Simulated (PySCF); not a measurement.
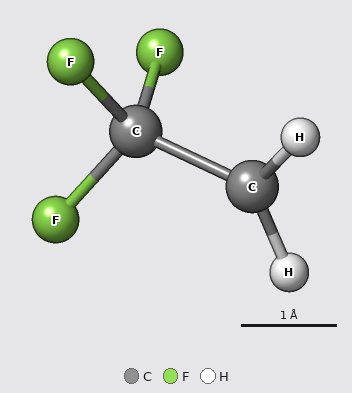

Figure 1. The starting structure (ball-and-stick view, seen at a tilt).

# Geometry relaxation of C2H2F3

C2H2F3, multiplicity 2, SMILES [CH2]C(F)(F)F, computed with PBE0-D3(BJ)/def2-SVP geometry optimisation, gas phase (PySCF 2.14.0).

## Input file
```
{"job": {"xc": "PBE0", "basis": "def2-SVP", "d3": "d3bj", "grid": 1, "kind": "geom"}, "charge": 0, "multiplicity": 2}
C      0.225322    -0.788447    -0.041403
C      1.275243     0.208799     0.208747
F      1.220116     1.248085    -0.639235
F      2.526271    -0.307290     0.069213
F      1.230049     0.713020     1.451196
H     -0.137768    -1.378249     0.775510
H     -0.118285    -0.939659    -1.044440
```

The first line tells a small driver script what to run in PySCF; the rest is the geometry in Å.

Launched with:
```bash
OMP_NUM_THREADS=1 python <driver script> task.json out
```

## Log
```
step   0  E = -376.23169356  max force = 0.023007
step   1  E = -376.23004538  max force = 0.025024
step   2  E = -376.23182007  max force = 0.018148
step   3  E = -376.23251469  max force = 0.005826
step   4  E = -376.23283918  max force = 0.003860
step   5  E = -376.23293459  max force = 0.002592
step   6  E = -376.23296267  max force = 0.001673
step   7  E = -376.23296889  max force = 0.000518
step   8  E = -376.23296905  max force = 0.000135
optimisation converged
```

## Trajectory as extended XYZ (Å, eV, eV/Å), 9 frames, from step=0 to step=8
```
7
Properties=species:S:1:pos:R:3:forces:R:3 step=0 energy=-10237.78585
C     0.2253   -0.7884   -0.0414    0.2855   0.4996   0.1231
C     1.2752    0.2088    0.2087    1.1831   0.6362   0.1430
F     1.2201    1.2481   -0.6392   -0.2426  -0.2886   0.0458
F     2.5263   -0.3073    0.0692   -0.5618  -0.0452   0.0031
F     1.2301    0.7130    1.4512   -0.2285  -0.2448  -0.1761
H    -0.1378   -1.3782    0.7755   -0.2232  -0.4229   0.5325
H    -0.1183   -0.9397   -1.0444   -0.2125  -0.1344  -0.6712
7
Properties=species:S:1:pos:R:3:forces:R:3 step=1 energy=-10237.74100
C    -0.0283   -0.2225    0.0896    0.2884   0.2127   0.3530
C     1.4400    0.0054    0.1547   -0.7996  -1.2868  -0.6116
F     1.8663    0.8956   -0.7252    0.2398   0.3265   0.0326
F     2.0037   -1.1902   -0.1752    0.4311   0.3169   0.1005
F     1.8656    0.3176    1.3663    0.1531   0.3047   0.1412
H    -0.4306   -0.7424    0.9598   -0.2763   0.0477  -0.0595
H    -0.4962   -0.3036   -0.8924   -0.0364   0.0782   0.0439
7
Properties=species:S:1:pos:R:3:forces:R:3 step=2 energy=-10237.78929
C    -0.0266   -0.2362    0.1139    0.1655   0.0271  -0.2063
C     1.4431   -0.0171    0.1461   -0.0844  -0.9332  -0.0788
F     1.8563    0.8933   -0.7257   -0.0852   0.2087  -0.1055
F     2.0674   -1.1798   -0.1840   -0.0444   0.2867   0.0601
F     1.8854    0.3206    1.3490    0.0255   0.1944   0.2723
H    -0.5206   -0.7299    0.9523    0.1060   0.1102   0.0828
H    -0.4844   -0.2910   -0.8741   -0.0828   0.1061  -0.0246
7
Properties=species:S:1:pos:R:3:forces:R:3 step=3 energy=-10237.80819
C    -0.0231   -0.2409    0.0991    0.0603  -0.2996  -0.0272
C     1.4429   -0.0479    0.1427    0.2034  -0.1415  -0.1098
F     1.8388    0.8868   -0.7191    0.0387   0.0982  -0.1997
F     2.1085   -1.1818   -0.1804   -0.2196   0.2529   0.1291
F     1.8630    0.3217    1.3520   -0.0294  -0.0796   0.1375
H    -0.4997   -0.7091    0.9608   -0.0525   0.0753   0.0324
H    -0.5098   -0.2689   -0.8776   -0.0009   0.0943   0.0377
7
Properties=species:S:1:pos:R:3:forces:R:3 step=4 energy=-10237.81702
C    -0.0121   -0.2629    0.0955   -0.1277  -0.1985  -0.0547
C     1.4495   -0.0563    0.1387    0.0084   0.0591   0.0106
F     1.8273    0.8869   -0.7299    0.0843  -0.0370   0.0327
F     2.1240   -1.1763   -0.1766   -0.0265   0.0784   0.0274
F     1.8527    0.3144    1.3579    0.0402  -0.0046  -0.0702
H    -0.5074   -0.6946    0.9657    0.0025   0.0462   0.0241
H    -0.5135   -0.2514   -0.8738    0.0188   0.0564   0.0301
7
Properties=species:S:1:pos:R:3:forces:R:3 step=5 energy=-10237.81962
C    -0.0127   -0.2793    0.0889   -0.0125  -0.0689   0.0266
C     1.4495   -0.0591    0.1371    0.0044   0.1333  -0.0019
F     1.8322    0.8853   -0.7297   -0.0068  -0.0219   0.0441
F     2.1319   -1.1699   -0.1734    0.0434  -0.1167  -0.0273
F     1.8499    0.3129    1.3573   -0.0283   0.0242  -0.0478
H    -0.5062   -0.6881    0.9708   -0.0182   0.0213  -0.0012
H    -0.5241   -0.2420   -0.8734    0.0180   0.0288   0.0076
7
Properties=species:S:1:pos:R:3:forces:R:3 step=6 energy=-10237.82038
C    -0.0109   -0.2889    0.0881    0.0183  -0.0119   0.0175
C     1.4511   -0.0611    0.1362   -0.0606   0.0860   0.0066
F     1.8300    0.8857   -0.7286   -0.0005  -0.0315   0.0058
F     2.1362   -1.1713   -0.1746    0.0486  -0.0548  -0.0036
F     1.8474    0.3154    1.3556    0.0035  -0.0082  -0.0181
H    -0.5098   -0.6845    0.9729   -0.0085   0.0084  -0.0023
H    -0.5234   -0.2353   -0.8721   -0.0007   0.0119  -0.0060
7
Properties=species:S:1:pos:R:3:forces:R:3 step=7 energy=-10237.82055
C    -0.0102   -0.2940    0.0879    0.0172   0.0051   0.0023
C     1.4511   -0.0622    0.1361   -0.0266   0.0201   0.0038
F     1.8270    0.8843   -0.7292    0.0035  -0.0101  -0.0071
F     2.1416   -1.1710   -0.1744    0.0089  -0.0204   0.0052
F     1.8469    0.3152    1.3550    0.0039   0.0017  -0.0025
H    -0.5127   -0.6821    0.9738   -0.0032   0.0010  -0.0008
H    -0.5232   -0.2303   -0.8716   -0.0037   0.0026  -0.0009
7
Properties=species:S:1:pos:R:3:forces:R:3 step=8 energy=-10237.82055
C    -0.0098   -0.2951    0.0878    0.0039   0.0063   0.0000
C     1.4509   -0.0624    0.1361   -0.0042   0.0007   0.0013
F     1.8260    0.8839   -0.7296    0.0058  -0.0066  -0.0070
F     2.1431   -1.1711   -0.1741   -0.0051  -0.0063   0.0068
F     1.8467    0.3151    1.3548    0.0021   0.0060  -0.0016
H    -0.5132   -0.6818    0.9737   -0.0009  -0.0006  -0.0005
H    -0.5233   -0.2287   -0.8713   -0.0016   0.0005   0.0009
```

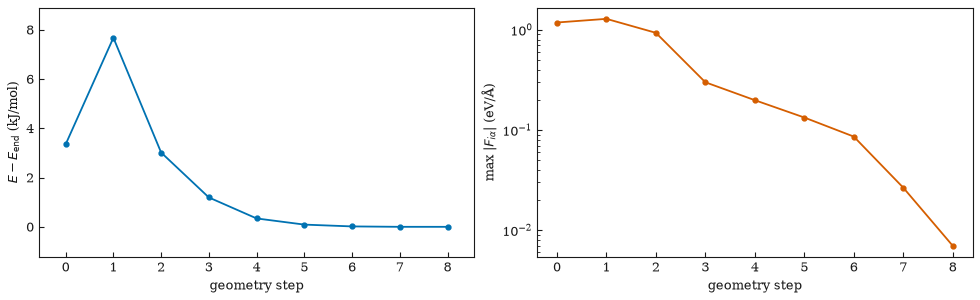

Figure 2. Progress of the relaxation, step by step (steps are counted from 0).

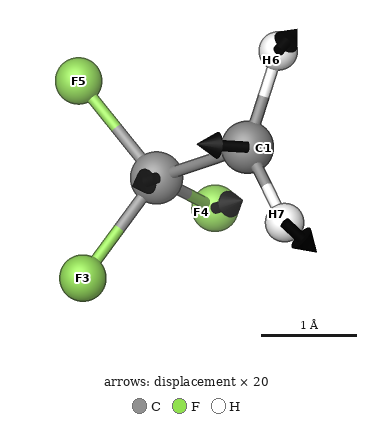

Figure 3. The starting structure with the displacements as black arrows, magnified 20 times (ball-and-stick view, seen at a tilt). The two geometries are laid on each other by the best rigid fit. The atom that moves furthest after the best rigid fit is C1 (0.029 Å). Largest moves by element: C 0.029 Å, F 0.025 Å, H 0.025 Å. Among the contacts that change: C1–H6 1.071 → 1.090 Å, C2–F4 1.360 → 1.343 Å, C1–C2 1.469 → 1.480 Å, C2–F3 1.342 → 1.336 Å. Over 8 geometry steps the energy falls by 3.35 kJ/mol. The largest force component goes from 1.2 to 0.007 eV/Å. (Atoms are counted from 1 in the order of the input.)

## Results in brief

| quantity | value |
| --- | --- |
| outcome | converged |
| total energy | −376.232969 hartree |
| ⟨S²⟩ | 0.754 |
| dipole moment | 2.08 D |
| point group | Cs |
| hardware | 1 CPU thread, shared host |
| wall time | 25 s |
| peak memory | 0.48 GiB |

Hardware: one thread of Arm Neoverse V1. The machine was shared with other jobs.
